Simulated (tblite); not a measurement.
Frequency calculation, with input and output: C3H5N3

- system: C3H5N3 (4-aminopyrazole), SMILES Nc1cn[nH]c1
- method: GFN2-xTB harmonic vibrations, gas phase (tblite 0.8.0)

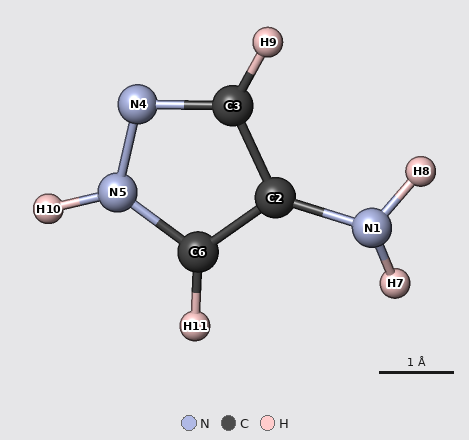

*The structure (ball-and-stick view, seen at a tilt; atoms are numbered from 1 in the order of the input).*

### Summary

- outcome: converged
- total energy: −481.8986 eV
- zero-point energy: 53.4160 kcal/mol
- hardware: 1 CPU thread, shared host
- peak memory: 0.19 GiB

### The input
```
{"job": {"kind": "ir", "xc": "GFN2-xTB", "basis": "xTB"}, "charge": 0, "multiplicity": 1}
N      1.849900    -0.090505     0.211804
C      0.473221     0.033145     0.063929
C     -0.276067     1.226769     0.035015
N     -1.569449     0.974859    -0.030960
N     -1.681750    -0.345037    -0.045531
C     -0.477126    -0.966669     0.009130
H      2.221594    -0.962329    -0.136546
H      2.362527     0.707099    -0.134797
H      0.083385     2.235857     0.057670
H     -2.591009    -0.774867    -0.090335
H     -0.384378    -2.032981     0.008694
```

The first line tells a small driver script what to run in tblite; the rest is the geometry in Å.

Command:
```bash
OMP_NUM_THREADS=1 python <driver script> task.json out
```

### The program's output
```
mode    cm-1     km/mol
  1     262.1     28.87
  2     303.3      5.55
  3     350.9      0.09
  4     510.2     34.38
  5     602.8     19.97
  6     650.3     60.07
  7     673.7     22.32
  8     724.9     15.55
  9     738.0    294.76
 10     823.5      8.82
 11     896.5     11.91
 12    1005.9     30.65
 13    1046.6      8.11
 14    1070.7      2.46
 15    1131.6      6.67
 16    1186.8     29.40
 17    1262.5     98.11
 18    1388.7     25.60
 19    1421.9     22.10
 20    1444.3     43.20
 21    1509.7     41.37
 22    1624.0     92.56
 23    3175.8     35.79
 24    3178.3     10.57
 25    3434.2      2.66
 26    3466.9     16.48
 27    3480.7      0.13
ZPE 223.492  H(298)-E 239.664  G(298)-E 149.558 kJ/mol  S 302.22 J/(mol K)
```

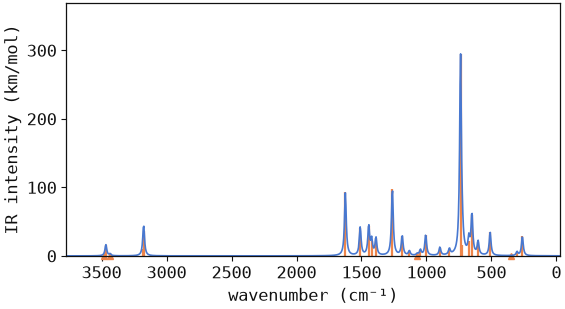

*Harmonic infrared spectrum, unscaled: sticks (degenerate modes added up, dark ones marked on the axis) with a Lorentzian envelope of 16 cm⁻¹ full width, scaled to the tallest stick.*

27 modes from 262 to 3481 cm⁻¹, none imaginary. The strongest line is at 738 cm⁻¹ (295 km/mol).

The GFN2-xTB harmonic vibrations run behind this (11 atoms in its input) took 0.18 s on one thread of Arm Neoverse V2. The machine was shared with other jobs, which can slow a run.
